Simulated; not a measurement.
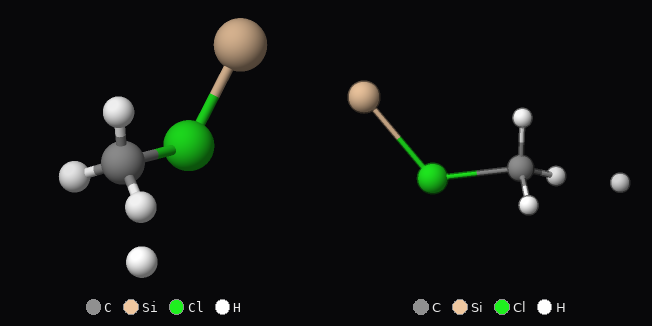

Both panels show the same species.

State: charge −1, singlet. The computed structure is the end point of a PBE0-D4/def2-TZVPD optimisation. No frequency run is at hand to confirm it as a minimum.

Which formula does it have?

Answer. CH4ClSi(-), 7 atoms: 1 carbon, 4 hydrogen, 1 chlorine and 1 silicon. Judged by distances it falls into 2 fragments: CH3ClSi, H.

How many sets of symmetry-equivalent atoms are there?

Answer. 7: 1 C, 1 Si, 1 Cl, 1 H, 1 H, 1 H, 1 H.

Count the bonded pairs by element.

Answer. 3 C–H, 1 Cl–Si, 1 C–Cl. Sticks follow a distance rule.

The PBE0-D4/def2-TZVPD run behind this (7 atoms in its input) needed 2.6 min (wall time) on 2 threads of Arm Neoverse V1. The host was shared with other jobs. The program was a development build.
